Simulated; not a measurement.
# From PBEsol to G0W0: PtSSe/PtSSe (1T bilayer)

How far does one-shot GW move the PBEsol gap of PtSSe/PtSSe (1T bilayer)?

Method: PBEsol, then G0W0 on it, plane waves, PAW.

## (1) The structure

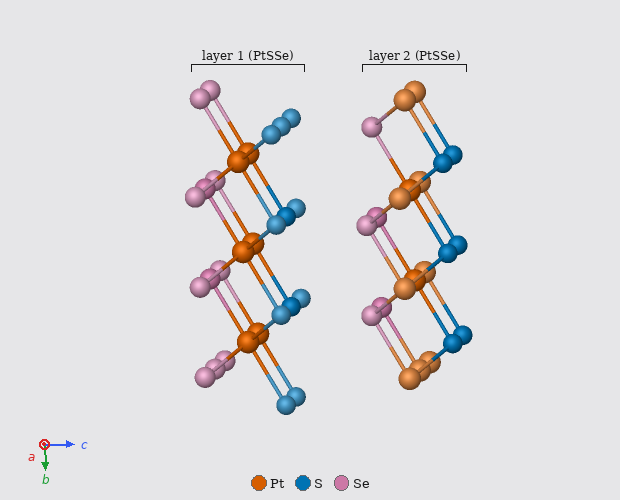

The cell as given, from the side, with the c axis across the page (platinum orange, sulfur blue, selenium pink). 1×2×1 cells are drawn. Some periodic images of atoms are drawn too.

The cell holds 6 atoms: 2 Pt, 2 S and 2 Se. Cell: a = 3.660 Å, b = 3.660 Å, c = 43.500 Å, α = 90.0°, β = 90.0°, γ = 120.0°. Regions: layer 1 (PtSSe), 3 atoms (1 Pt, 1 S and 1 Se); layer 2 (PtSSe), 3 atoms (1 Pt, 1 S and 1 Se). Vacuum lies along c.

The start is a generated structure, not a measured one. At the settings of the band run the largest force is still 0.08 eV/Å. Spin-orbit coupling is left out unless a step names it. The Coulomb interaction is cut off across the vacuum.

## (2) Relaxation

Gaps follow bond lengths, so the structure is brought to rest first.

This step: DFT, PBEsol-D3(BJ), plane waves, PAW; PAW set soft_1.

Contents of input.yaml:

```yaml
crystal:
  lattice:
    - [3.66, 0.0, 0.0]
    - [-1.83, 3.1696529779, 0.0]
    - [0.0, 0.0, 43.5]
  atoms:
    - { symbol: Pt, position: [0.0, 0.0, 0.4355172414] }
    - { symbol: S, position: [0.3333333333, 0.6666666667, 0.4649425288] }
    - { symbol: Se, position: [0.6666666667, 0.3333333333, 0.406091954] }
    - { symbol: Pt, position: [0.6666666667, 0.3333333333, 0.5644827586] }
    - { symbol: S, position: [0.0, 0.0, 0.593908046] }
    - { symbol: Se, position: [0.3333333333, 0.6666666667, 0.5350574712] }
  periodic: [true, true, false]
kpoints:
  mp_grid: { grid: [6, 6, 1] }
hamiltonian:
  xc: pbesol
  dispersion: d3bj
  pseudopotentials: { kind: paw, paw: { folder: soft_1 }, xc_functional: pbe }
scf:
  occupations: { method: fermi_dirac, width: 0.02 }
relax:
  f_tol: 0.01
  max_steps: 100
  cell: {}
```

The run is started by

```sh
$ dft run input.yaml --threads 8 --pin off --max-ram 17510MiB --backend cpu --events-out ev --progress --plain --runs-dir out
```

Numbers of over 12 decimals in the logs are rounded to 6 here.

Log:

```text
Engine: dft, aarch64-unknown-linux-gnu
Pseudopotentials: kind: paw
Pseudopotential: Pt, paw, valence charge 18, recommended cutoff 420 eV (normal), soft_1/Pt.paw
Pseudopotential: S, paw, valence charge 6, recommended cutoff 420 eV (normal), soft_1/S.paw
Pseudopotential: Se, paw, valence charge 16, recommended cutoff 420 eV (normal), soft_1/Se.paw
Functional definition: PBEsol
  exchange = pbesol_x
  correlation = pbesol_c
Crystal: 6 atoms, lattice volume = 504.640 Å³
Basis set: ecut = 420 eV, 9769 PW (Γ), exchange–correlation on 50×50×600 points (8 copies of the dense FFT grid, shifted against one another)
Bands: 48, of which v1, the nominal top of the filled ones, is band 40 counted from 1 (39 counted from 0)
Symmetry: 6 space group operations
Space group: P3m1 (ITA 156), of the structure as read, at distance tolerance 8.0e-5 Å
k-points: 7 of 36 (time reversal used)
Non-local potential: Pt, projectors of the file, l = 0: 3, l = 1: 2, l = 2: 2, l = 3: 1
Non-local potential: S, projectors of the file, l = 0: 2, l = 1: 2, l = 2: 1
Non-local potential: Se, projectors of the file, l = 0: 2, l = 1: 2, l = 2: 3, l = 3: 1
PAW form: soft (Blöchl's): semilocal exchange-correlation on the pseudo side does not see the compensation charge
PAW frozen core: Pt, regenerated for the run's functional, and the local potential with it (the file was generated under x = pbe(κ = 0.804, μ = 0.219515), c = pbe(β = 0.066725))
PAW frozen core: S, regenerated for the run's functional, and the local potential with it (the file was generated under x = pbe(κ = 0.804, μ = 0.219515), c = pbe(β = 0.066725))
PAW frozen core: Se, regenerated for the run's functional, and the local potential with it (the file was generated under x = pbe(κ = 0.804, μ = 0.219515), c = pbe(β = 0.066725))
PAW one-centre angular grid: Pt, 590 points (default); XC on 64 Gauss nodes
PAW one-centre angular grid: S, 110 points (default); XC on 64 Gauss nodes
PAW one-centre angular grid: Se, 590 points (default); XC on 64 Gauss nodes
Initial density: superposition of atomic densities (neutral atoms: chi_scale 0, normalization atom)
Initial wavefunctions: pseudopotential atomic-orbital guess
Functional: x = pbesol(κ = 0.804, μ = 0.123457), c = pbesol(β = 0.046)
SCF iter   1: F=—  HF=-37394.806585 eV  |F-HF|=—  |Δ(HF+E_count)|=         —  Δρ=4.34e-2  dr2=1.18e1  ethr=3.10e-3  ⟨swp⟩=17.0  Hψ=2246  notcnv=0
preconditioner: auto → Resta (q_TF=auto, 2.007 Å⁻¹)  ε∞=2.5  [insulator: Δε(μ)=1.269 eV  Ē_g=8.945 eV  σ=0.020 eV  W_gap=1.00  n_scr=56 (ndim 8)  ℏωp=11.0 eV  f_vac=0.730  D(μ)=0.00/eV (n_scr^D=0)  ε∞_Penn≈2.5  vacuum switching on, ρ_ref=5.8e-3 e/Å³]
SCF iter   2: F=—  HF=-37394.278880 eV  |F-HF|=—  |Δ(HF+E_count)|=   5.28e-1  Δρ=2.96e-2  dr2=2.90e1  ethr=3.10e-3  ⟨swp⟩=4.7  Hψ=948  notcnv=0  defer=26  recentre
preconditioner: auto → LDOS  [insulator: Δε(μ)=0.094 eV  Ē_g=9.115 eV  σ=0.020 eV  W_gap=0.83  n_scr=56 (ndim 8)  ℏωp=11.0 eV  f_vac=0.732  D(μ)=3.06/eV (n_scr^D=14)  ε∞_Penn≈2.4  β→1.0]
SCF iter   3: F=—  HF=-37392.830133 eV  |F-HF|=—  |Δ(HF+E_count)|=    1.45e0  Δρ=1.59e-2  dr2=1.34e0  ethr=3.10e-3  ⟨swp⟩=4.1  Hψ=819  notcnv=0  defer=18
SCF iter   4: F=—  HF=-37392.693736 eV  |F-HF|=—  |Δ(HF+E_count)|=   1.36e-1  Δρ=6.63e-3  dr2=4.58e-1  ethr=1.67e-3  ⟨swp⟩=2.9  Hψ=577  notcnv=0  defer=23
SCF iter   5: F=—  HF=-37392.617906 eV  |F-HF|=—  |Δ(HF+E_count)|=   7.58e-2  Δρ=8.97e-4  dr2=1.12e-2  ethr=5.72e-4  ⟨swp⟩=3.1  Hψ=556  notcnv=0  defer=23
SCF iter   6: F=—  HF=-37392.619232 eV  |F-HF|=—  |Δ(HF+E_count)|=   1.33e-3  Δρ=4.98e-4  dr2=8.16e-3  ethr=1.39e-5  ⟨swp⟩=4.1  Hψ=849  notcnv=0  defer=19
SCF iter   7: F=—  HF=-37392.618661 eV  |F-HF|=—  |Δ(HF+E_count)|=   5.70e-4  Δρ=2.36e-4  dr2=1.82e-4  ethr=1.02e-5  ⟨swp⟩=2.4  Hψ=424  notcnv=0  defer=19
SCF iter   8: F=—  HF=-37392.618689 eV  |F-HF|=—  |Δ(HF+E_count)|=   2.76e-5  Δρ=1.13e-4  dr2=1.96e-4  ethr=2.27e-7  ⟨swp⟩=4.1  Hψ=806  notcnv=0  defer=19
SCF iter   9: F=—  HF=-37392.618702 eV  |F-HF|=—  |Δ(HF+E_count)|=   1.26e-5  Δρ=2.13e-5  dr2=5.61e-6  ethr=2.27e-7  ⟨swp⟩=2.3  Hψ=414  notcnv=0  defer=19
SCF iter  10: F=—  HF=-37392.618654 eV  |F-HF|=—  |Δ(HF+E_count)|=   4.76e-5  Δρ=7.62e-6  dr2=9.03e-7  ethr=7.02e-9  ⟨swp⟩=3.1  Hψ=619  notcnv=0  defer=19
SCF iter  11: F=—  HF=-37392.618654 eV  |F-HF|=—  |Δ(HF+E_count)|=   1.23e-7  Δρ=3.13e-6  dr2=3.42e-7  ethr=1.13e-9  ⟨swp⟩=3.1  Hψ=618  notcnv=0  defer=19
SCF iter  12: F=-37392.618654 eV  HF=-37392.618654 eV  |F-HF|=4.69e-9  |Δ(HF+E_count)|=   2.05e-8  Δρ=9.38e-7  dr2=3.01e-8  ethr=1.25e-10  ⟨swp⟩=6.0  Hψ=1637  notcnv=0
SCF 1 converged in 12 iterations: F = -37392.618654 eV  dr2 = 3.01e-8
  greatest PAW one-centre occupation: 1.000 electrons in one spin orbital (limit 2), on the Pt atom at site 3 (counted from 0), in its partial waves of l = 0
relax step   1: F+E_penalty+E_count = -37392.61865415 eV  Δ(F+E_penalty+E_count) = +0.000e0 eV  max|allowed force component| = 1.288e0 eV/Å  Δτ_max = 0.0000 Å  P = -6.348 N/m  Ω = 504.640 Å³  fix = [c, alpha, beta]  reactions: c -0.000 N/m  (12 SCF iters, dr2 threshold 1.00e-7 eV, accepted)
[... from here on, the SCF cycles and remarks between the steps are left out ...]
relax step   2: F+E_penalty+E_count = -37392.80444087 eV  Δ(F+E_penalty+E_count) = -1.858e-1 eV  max|allowed force component| = 4.396e-1 eV/Å  Δτ_max = 0.1905 Å  P = +0.658 N/m  Ω = 493.098 Å³  energy of the carried Pulay correction = +6.971e-4 eV  fix = [c, alpha, beta]  reactions: c +0.000 N/m  (10 SCF iters, dr2 threshold 6.00e-7 eV, accepted)
relax step   3: F+E_penalty+E_count = -37392.83116731 eV  Δ(F+E_penalty+E_count) = -2.673e-2 eV  max|allowed force component| = 9.866e-2 eV/Å  Δτ_max = 0.0862 Å  P = -1.014 N/m  Ω = 490.290 Å³  energy of the carried Pulay correction = +8.692e-4 eV  fix = [c, alpha, beta]  reactions: c -0.000 N/m  (10 SCF iters, dr2 threshold 6.00e-7 eV, accepted)
relax step   4: F+E_penalty+E_count = -37392.83147754 eV  Δ(F+E_penalty+E_count) = -3.102e-4 eV  max|allowed force component| = 1.173e-1 eV/Å  Δτ_max = 0.0893 Å  P = +0.249 N/m  Ω = 483.520 Å³  energy of the carried Pulay correction = +1.288e-3 eV  fix = [c, alpha, beta]  (10 SCF iters, dr2 threshold 6.00e-7 eV, rejected (line search))
relax step   5: F+E_penalty+E_count = -37392.83702266 eV  Δ(F+E_penalty+E_count) = -5.855e-3 eV  max|allowed force component| = 1.558e-2 eV/Å  Δτ_max = 0.0253 Å  P = -0.133 N/m  Ω = 485.197 Å³  energy of the carried Pulay correction = +1.184e-3 eV  fix = [c, alpha, beta]  reactions: c -0.000 N/m  (16 SCF iters, accepted)
relax step   6: F+E_penalty+E_count = -37392.83707473 eV  Δ(F+E_penalty+E_count) = -5.207e-5 eV  max|allowed force component| = 1.831e-2 eV/Å  Δτ_max = 0.0035 Å  P = +0.066 N/m  Ω = 484.768 Å³  energy of the carried Pulay correction = +1.210e-3 eV  fix = [c, alpha, beta]  reactions: c +0.000 N/m  (8 SCF iters, dr2 threshold 1.52e-8 eV, accepted)
relax step   7: F+E_penalty+E_count = -37392.83708929 eV  Δ(F+E_penalty+E_count) = -1.456e-5 eV  max|allowed force component| = 1.250e-4 eV/Å  Δτ_max = 0.0010 Å  P = +0.001 N/m  Ω = 484.899 Å³  energy of the carried Pulay correction = +1.202e-3 eV  fix = [c, alpha, beta]  reactions: c +0.000 N/m  (7 SCF iters, dr2 threshold 2.10e-8 eV, accepted)
relax step   8: F+E_penalty+E_count = -37392.83582992 eV  Δ(F+E_penalty+E_count) = +1.259e-3 eV  max|allowed force component| = 3.551e-4 eV/Å  Δτ_max = 0.0000 Å  P = +0.003 N/m  Ω = 484.899 Å³  fix = [c, alpha, beta]  reactions: c +0.000 N/m  stress off target by 3.18e-3 N/m on what of the cell is left free  SCF on the basis re-selected at this cell (its energy is not comparable with the rows above)  (10 SCF iters)
basis re-selected at this cell: Δ(F+E_penalty+E_count) = +1.259e-3 eV, ΔP = +0.003 N/m vs the last step (what re-selecting the basis moved, of the pressure what is left beyond the Pulay correction that the steps carried, after the strain that the cell walked since its last selection, with what the two solves' SCF thresholds leave and, on support functions, any second-order correction that the steps lacked; it is no measure of the basis error at this ecutwfc). The dense FFT grid was sized anew with the basis: this SCF ran on 24×24×300 points, the steps before it on 25×25×300, so part of this shift can come from that change (see relax.cell in the input reference). [rest of the remark cut]
SCF converged after 10 iterations
Free energy (F): -37392.835830 eV
Harris-Foulkes:  -37392.835830 eV  (|F-HF|=5.82e-11)
Internal energy: -37392.835830 eV  (E = F + TS)
E sigma→0 (E₀):  -37392.835830 eV
Fermi energy:    -5.083492 eV
--- Per-component energies (eV) ---
  E_band       = -2671.332236
  E_kinetic    = 1625.319637
  E_local      = -390761.596250  (includes V_loc(G=0)·N_el)
  E_nonlocal   = -222.245782
  E_hartree    = 194306.770041
  E_xc         = -807.015276
  E_vxc        = -887.376002  (∫ρ·V_xc dr)
  E_paw        = -24049.054287  (= ΣΔE_a)
  E_vpaw       = -1038.975779  (= ΣTr[D̂ρ^β])
  E_aug_tail   = 0.001515  (compensation charges beyond the density's cutoff)
  E_ewald      = 182513.944463
  E_disp       = -1.674757  (pairwise vdW)
  E_core_change = 2.714865  (= ΣΔE_core)
  E_smearing   = -0.000000  (= −TS)
  E_closure    = 0.000000  (closes the sum)
  Σ components = -37392.835830   (vs F -37392.835830, Δ=0.00e0)
--- Forces (eV/Å), atoms counted from 1 ---
  atom   1  Pt     0.00000000    -0.00000000    -0.00001429
  atom   2  S     -0.00000000     0.00000000     0.00035507
  atom   3  Se    -0.00000000     0.00000000    -0.00031625
  atom   4  Pt     0.00000000    -0.00000000     0.00002486
  atom   5  S     -0.00000000    -0.00000000     0.00026847
  atom   6  Se     0.00000000     0.00000000    -0.00031829
  max |Σ_I F_I| component: 4.31e-7 eV/Å
--- 2D stress c σ (N/m, compression-positive) ---
        0.003183      -0.000000       0.000000
       -0.000000       0.003183       0.000000
        0.000000       0.000000       0.000000
  P = ½ c Tr σ = 0.0032 N/m
--- Relaxed structure (7 steps of the walk, 6 accepted, 1 SCFs on fresh bases) ---
  F+E_penalty+E_count = -37392.83582992 eV   max|allowed force component| = 3.551e-4 eV/Å   (the final SCF, on the basis selected at the relaxed cell)
  cell:  # Å, volume = 484.8989 Å³
    - [3.587696, -2.675779948954468e-18, 0]
    - [-1.793848, 3.107036, 0]
    - [0, 0, 43.5]
  atoms:
    - { symbol: Pt, position: [-4.3661185520418415e-18, 0, 0.433294] }
    - { symbol: S, position: [0.333333, 0.666667, 0.460842] }
    - { symbol: Se, position: [0.666667, 0.333333, 0.402482] }
    - { symbol: Pt, position: [0.666667, 0.333333, 0.568826] }
    - { symbol: S, position: [5.047943273632514e-18, 0, 0.596479] }
    - { symbol: Se, position: [0.333333, 0.666667, 0.538077] }
```

The job ended after 20 s (8 threads of Arm Neoverse V1, shared host; peak memory 1.1 GiB).

The steps of the relaxation:

```tsv
step	energy less that of the first step (eV)	largest force component (eV/Å)	volume (Å³)
1	0.0000	1.2877	504.64
2	-0.1858	0.4396	493.10
3	-0.2125	0.0987	490.29
4	-0.2128	0.1173	483.52
5	-0.2184	0.0156	485.20
6	-0.2184	0.0183	484.77
7	-0.2184	0.0001	484.90
8*	-0.2172	0.0004	484.90
```

Relaxation steps marked * repeat the geometry before them on a plane-wave basis chosen anew for their cell, so energy and pressure can jump there. Relaxation step 4 was tried and not accepted.

The run keeps the 6 symmetry operations that it works with, so distortions that break them were not tested.

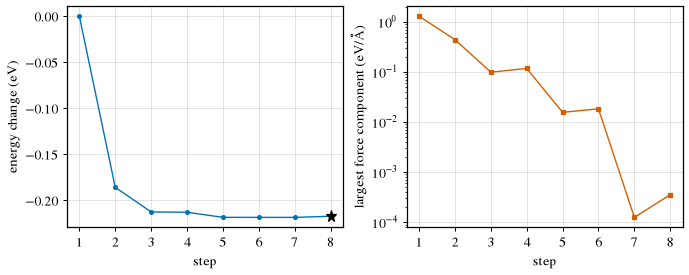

Energy and largest force along the relaxation. Stars mark steps on a basis chosen anew.

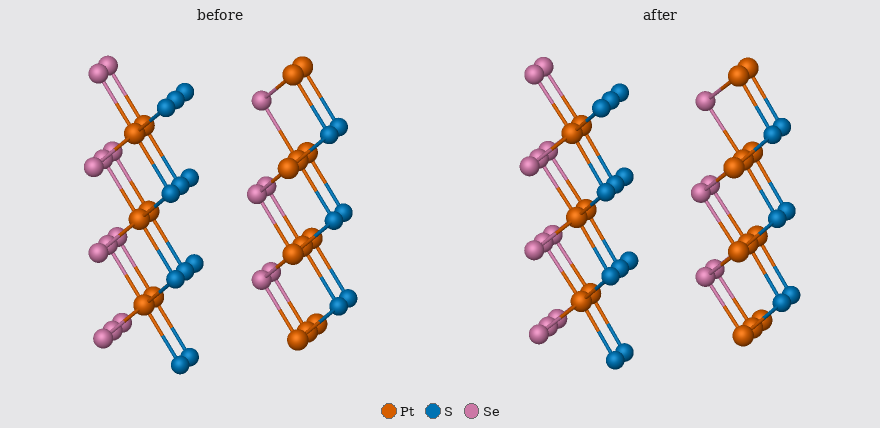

Before and after, at one scale.

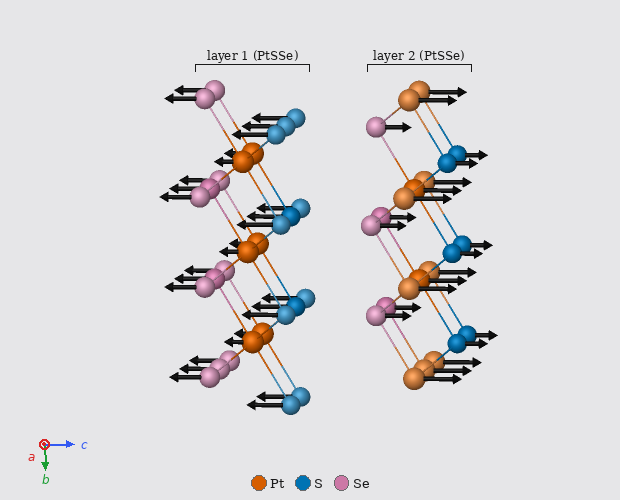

Displacements in the relaxation, exaggerated, measured against the changing cell; the longest in the cell stands for 0.19 Å. 1×2×1 cells are drawn. Some periodic images of atoms are drawn too.

```tsv
cell as run	before	after	change
a (Å)	3.660	3.588	-2.0 %
b (Å)	3.660	3.588	-2.0 %
```

The atoms that moved most (Å, along periodic axes as changes of fractional coordinates times the final cell, across vacuum about the mean position):

```tsv
atom	dx	dy	dz	length
Pt4	0.000	0.000	0.189	0.189
S2	0.000	0.000	-0.178	0.178
Se3	0.000	0.000	-0.157	0.157
Se6	0.000	0.000	0.131	0.131
S5	0.000	0.000	0.112	0.112
Pt1	0.000	0.000	-0.097	0.097
```

The relaxed structure:

```xyz
6
Lattice="3.5877 0.0000 0.0000 -1.7938 3.1070 0.0000 0.0000 0.0000 43.5000" Properties=species:S:1:pos:R:3
Pt    0.0000    0.0000   18.8483
S     0.0000    2.0714   20.0466
Se    1.7938    1.0357   17.5080
Pt    1.7938    1.0357   24.7439
S     0.0000    0.0000   25.9468
Se    0.0000    2.0714   23.4063
```

(Part 1 of 2 ends here.)

[Paths, hosts, dates, memory and timing lines, banners, echoed tables and standing remarks are left out of the program output.]

[Logs are printed without paths, hosts, clocks, repeated set-up lines and the standing remarks that a program may print on its own settings, such as how far it seeks lower states.]

[Runs of the session that timed out or met a known fault of the program may be left out.]

[Cells called generated may have been cut or substituted from an entry of the Crystallography Open Database or the Materials Project.]

[Hosts, paths, dates, database ids (printed as entryN), source tags and the programs' standing remarks are cut or masked in the printed files.]
